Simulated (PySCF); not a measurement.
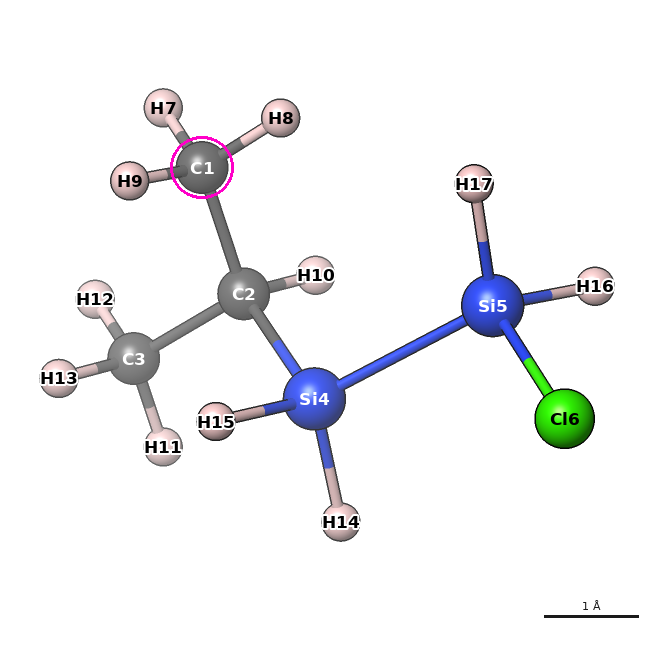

Orthographic view. Distant atoms are faded towards the background colour. Geometry: an end point of a reaction path computed with GFN2-xTB.

### Which atoms are bonded to the circled atom?

The circled atom is C1; it is bonded to C2, H7, H8, H9.

### Which atom is nearest the viewer?

Cl6, 2.9 Å in front of the mean position.

### Which two atoms are farthest apart in space?

Cl6 and H12, 7.29 Å.

### What is the shortest path along bonds from the circled atom to H13?

C1–C2–C3–H13, 3 bonds; through space the two are 2.77 Å apart.

Run time: the PBE0/pcSseg-1 NMR shielding run behind this (17 atoms in its input) needed 20 s on one thread of Arm Neoverse V1, with a peak memory of 0.76 GiB. The host was shared, so the time is rough.
